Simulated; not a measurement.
# Counting the atoms in a cell of GeCl₂

GeCl₂, orthorhombic, space group Pmmn (No. 59); a = 4.337 Å, b = 6.638 Å and c = 5.658 Å. The picture shows the structure after relaxing cell and atoms with PBEsol.

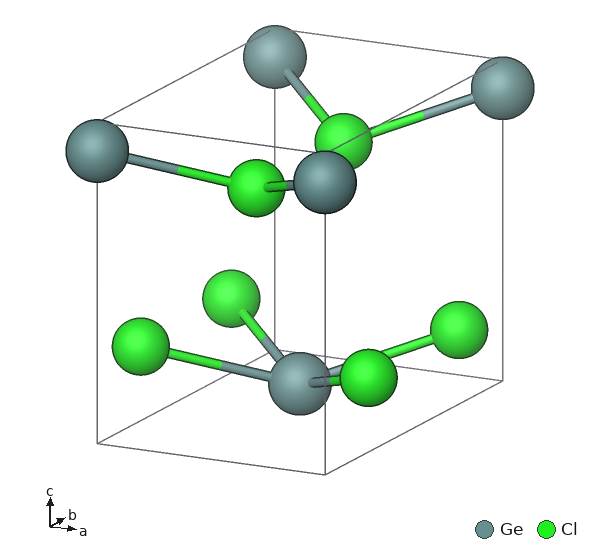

The picture shows more atoms than one cell owns: a corner is shared by eight cells, an edge by four and a face by two. That gives:

| element | place | drawn | share of each | atoms |
| --- | --- | --- | --- | --- |
| Ge | on an edge | 4 | 1/4 | 1 |
| Ge | inside | 1 | 1 | 1 |
| Cl | on a face | 4 | 1/2 | 2 |
| Cl | inside | 2 | 1 | 2 |

So the cell holds 2 Ge and 4 Cl, which is two formula units of GeCl₂.

Its volume is 162.91 Å³ and the atoms in it weigh 287.06 u, so the density is 287.06 × 1.6605 / 162.91 = 2.93 g/cm³.

This arrangement was built for the calculation; it isn't taken from a measured crystal.

Run time: 23 s on 4 threads of Arm Neoverse V2, shared host (cell relaxation, PBEsol, GeCl2, 6 atoms, k-mesh 6×4×4, cutoff 420 eV).
